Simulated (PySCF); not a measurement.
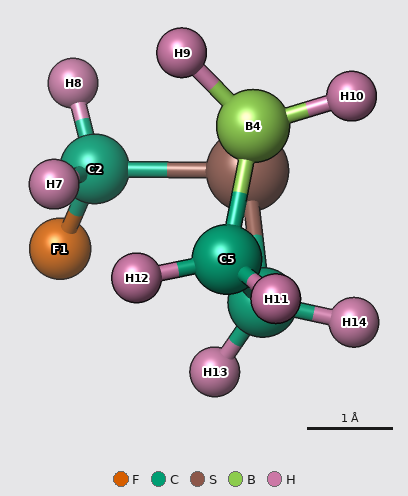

Figure 1. The structure as given in the input (ball-and-stick view, seen at a tilt; atoms are numbered from 1 in the order of the input). Bond lengths as drawn: B–C 1.62 Å, B–H 1.22 Å, C–C 1.52 Å, C–F 1.36 Å, C–H 1.10 Å and C–S 1.81 to 1.84 Å.

**Two runs on C₃H₈BFS**

System: C₃H₈BFS.
Method of the first run: GIAO PBE0/STO-3G NMR shielding, non-relativistic, gas phase (PySCF 2.14.0).

The geometry comes from this level: PBE0-D3(BJ)/def2-SVP. Text and figures count atoms from 1; the logs count them from 0 in places.

**The input, the first run**
```
{"job": {"kind": "nmr", "xc": "PBE0", "basis": "STO-3G", "pop": true}, "charge": 0, "multiplicity": 1}
F      2.642550     0.952946     0.320879
C      1.899936    -0.164963     0.516512
S      0.938202    -0.577815    -0.960644
B     -0.791352    -1.380738     0.032823
C     -1.244684     0.167737     0.210871
C     -0.342144     0.744675    -0.871551
H      1.215026    -0.015066     1.364827
H      2.551832    -1.032379     0.707265
H     -0.389779    -2.046460     0.969394
H     -1.313832    -1.996635    -0.876803
H     -2.310703     0.373214     0.029315
H     -0.997881     0.591196     1.197162
H      0.134306     1.725214    -0.715462
H     -0.805996     0.736541    -1.868764
```

The first line tells a small driver script what to run in PySCF; the rest is the geometry in Å.

Launched with:
```bash
OMP_NUM_THREADS=1 python <driver script> task.json out
```

Hardware: 1 CPU thread, shared host.

**Output (the first run)**
```
coarse grid: 12016 points
cycle   1  E = -634.0263765458  dE =  3.221e-01  |g| = 4.151e-01  |ddm| = 4.538e+00
cycle   2  E = -634.0296702996  dE = -3.294e-03  |g| = 4.537e-01  |ddm| = 1.221e+00
cycle   3  E = -634.0916312413  dE = -6.196e-02  |g| = 2.323e-02  |ddm| = 6.047e-01
cycle   4  E = -634.0917732832  dE = -1.420e-04  |g| = 1.313e-02  |ddm| = 5.130e-02
cycle   5  E = -634.0918266434  dE = -5.336e-05  |g| = 2.033e-03  |ddm| = 1.924e-02
cycle   6  E = -634.0918278429  dE = -1.199e-06  |g| = 6.508e-04  |ddm| = 3.555e-03
final grid: 111160 points
cycle   7  E = -634.0665987602  dE = -3.719e-06  |g| = 5.426e-03  |ddm| = 1.595e-02
cycle   8  E = -634.0665973591  dE =  1.401e-06  |g| = 5.771e-03  |ddm| = 1.591e-02
cycle   9  E = -634.0666086501  dE = -1.129e-05  |g| = 2.640e-04  |ddm| = 8.437e-03
cycle  10  E = -634.0666086734  dE = -2.334e-08  |g| = 3.506e-05  |ddm| = 4.100e-04
cycle  11  E = -634.0666086738  dE = -3.679e-10  |g| = 1.267e-05  |ddm| = 6.590e-05
converged SCF energy = -634.0666086738

GIAO shielding tensors (ppm)
atom      isotropic    diamagn.    paramagn.     s11        s22        s33       span
  0 F      440.401     452.468     -12.067    369.791    451.208    500.206    130.415
  1 C      166.158     252.286     -86.129    123.082    164.869    210.522     87.440
  2 S      729.316    1043.783    -314.467    667.634    717.437    802.879    135.245
  3 B      117.548     197.158     -79.610     94.922     99.931    157.793     62.871
  4 C      216.677     246.771     -30.094    197.244    216.748    236.040     38.796
  5 C      197.940     248.829     -50.889    180.619    194.739    218.461     37.842
  6 H       29.189      33.483      -4.294     23.853     30.347     33.368      9.515
  7 H       29.595      29.322       0.273     24.802     27.662     36.321     11.519
  8 H       30.227      32.280      -2.053     27.050     28.965     34.666      7.615
  9 H       29.704      31.539      -1.835     26.634     28.330     34.148      7.513
 10 H       31.941      30.533       1.409     26.559     28.187     41.078     14.519
 11 H       31.510      32.975      -1.465     26.546     30.428     37.555     11.010
 12 H       31.082      31.682      -0.600     25.587     29.287     38.371     12.784
 13 H       30.469      31.012      -0.543     25.963     27.411     38.033     12.070
```

The second run used a changed input.

**The two runs side by side**

| quantity | the first run | the second run |
| --- | --- | --- |
| outcome | converged | converged |
| total energy (hartree) | −634.066609 | −641.449181 |
| HOMO (eV) | −5.82 | −8.04 |
| LUMO (eV) | 4.46 | 0.39 |
| dipole moment (D) | 2.84 | 1.36 |
| shielding of F1 (ppm) | 440.4 | 396.3 |
| shielding of C2 (ppm) | 166.2 | 115.0 |
| shielding of S3 (ppm) | 729.3 | 531.3 |
| shielding of B4 (ppm) | 117.5 | 110.7 |
| shielding of C5 (ppm) | 216.7 | 188.3 |
| shielding of C6 (ppm) | 197.9 | 165.0 |
| shielding of H7 (ppm) | 29.2 | 26.6 |
| SCF iterations | 11 | 12 |
| basis functions | 42 | 74 |
| wall time (shared host) | 3.8 s | 7.5 s |

What was changed in the input?

The change (lines with − go, lines with + come):
```diff
-"basis": "STO-3G"
+"basis": "6-31G"
```

The total energy of the second run is 4632.6 kcal/mol lower, which measures the change of settings and not a stability. The HOMO goes from −5.82 to −8.04 eV. The LUMO goes from 4.46 to 0.39 eV. The dipole moment goes from 2.84 to 1.36 D. Of all shieldings, the largest change is that of S3, by −198.0 ppm. The SCF takes 12 iterations against 11. The basis functions go from 42 to 74.

**Output (the second run)**
```
coarse grid: 12016 points
cycle   1  E = -641.4198860163  dE =  6.388e-01  |g| = 5.493e-01  |ddm| = 3.390e+00
cycle   2  E = -641.3749073856  dE =  4.498e-02  |g| = 7.659e-01  |ddm| = 1.228e+00
cycle   3  E = -641.4912696093  dE = -1.164e-01  |g| = 5.464e-02  |ddm| = 6.630e-01
cycle   4  E = -641.4919371203  dE = -6.675e-04  |g| = 2.554e-02  |ddm| = 9.942e-02
cycle   5  E = -641.4921046478  dE = -1.675e-04  |g| = 3.460e-03  |ddm| = 3.139e-02
cycle   6  E = -641.4921079764  dE = -3.329e-06  |g| = 1.226e-03  |ddm| = 6.540e-03
final grid: 111160 points
cycle   7  E = -641.4491549804  dE = -1.145e-05  |g| = 9.904e-03  |ddm| = 2.440e-02
cycle   8  E = -641.4491359357  dE =  1.904e-05  |g| = 1.317e-02  |ddm| = 2.401e-02
cycle   9  E = -641.4491807337  dE = -4.480e-05  |g| = 4.577e-04  |ddm| = 1.428e-02
cycle  10  E = -641.4491807806  dE = -4.697e-08  |g| = 1.198e-04  |ddm| = 5.616e-04
cycle  11  E = -641.4491807836  dE = -2.956e-09  |g| = 3.179e-05  |ddm| = 1.720e-04
cycle  12  E = -641.4491807839  dE = -3.104e-10  |g| = 1.104e-05  |ddm| = 6.724e-05
converged SCF energy = -641.4491807839

GIAO shielding tensors (ppm)
atom      isotropic    diamagn.    paramagn.     s11        s22        s33       span
  0 F      396.282     470.603     -74.321    326.599    394.447    467.798    141.199
  1 C      114.978     252.098    -137.120     68.522    107.224    169.187    100.665
  2 S      531.305    1054.963    -523.657    447.542    513.242    633.132    185.590
  3 B      110.740     190.695     -79.956     84.104    100.699    147.416     63.312
  4 C      188.330     246.180     -57.850    163.608    192.096    209.287     45.679
  5 C      165.045     251.583     -86.539    144.591    159.387    191.155     46.564
  6 H       26.645      28.896      -2.250     21.932     28.220     29.784      7.853
  7 H       27.226      29.626      -2.400     22.279     27.234     32.167      9.888
  8 H       28.384      28.715      -0.331     24.336     27.470     33.346      9.011
  9 H       27.657      29.536      -1.879     23.856     27.299     31.816      7.960
 10 H       31.169      29.915       1.254     26.615     27.734     39.159     12.544
 11 H       30.402      29.754       0.648     26.386     29.557     35.264      8.878
 12 H       29.377      29.642      -0.265     24.154     28.054     35.923     11.769
 13 H       29.122      30.863      -1.741     24.747     27.429     35.191     10.443
```

Hardware for the timed runs behind this: one thread of Arm Neoverse V1. The machines were shared with other jobs.
